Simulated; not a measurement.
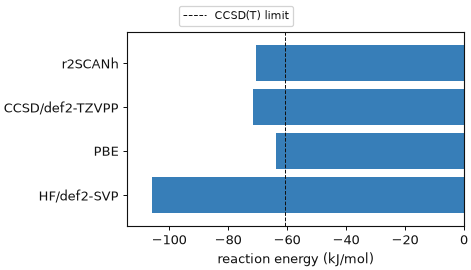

Electronic reaction energy of C₃H₈MgO (C[CH](C)[Mg][OH]) + H₂ ([H][H]) → MgH₂O ([OH][MgH]) + C₃H₈ (CCC) (SMILES in brackets) at several levels (functionals in def2-TZVPP unless a basis is named), isolated molecules at PBE0-D4 triple-zeta geometries, minima by their frequencies, no zero-point or thermal terms. The line is frozen-core CCSD(T) at the basis limit (MP2 extrapolated from triple and quadruple zeta, plus CCSD(T) less MP2 in a smaller set). The distance of CCSD/def2-TZVPP and HF/def2-SVP to the limit includes basis error. The limit lies 4.3 kJ/mol from CCSD(T)/def2-TZVPP, so the line itself is uncertain by a part of that.

What range do the values span, the line included?

Answer. From −105.7 kJ/mol (HF/def2-SVP) to −60.6 kJ/mol (CCSD(T) limit).

Give the values.

Answer.
```tsv
level	kJ/mol	less CCSD(T) limit
r2SCANh	−70.6	−10.0
CCSD/def2-TZVPP	−71.6	−10.9
PBE	−63.7	−3.1
HF/def2-SVP	−105.7	−45.1
CCSD(T) limit	−60.6	0.0
```

Note: outer-core shells are correlated without core-valence functions, which makes the correlated values less sure; one conformer of each flexible molecule.
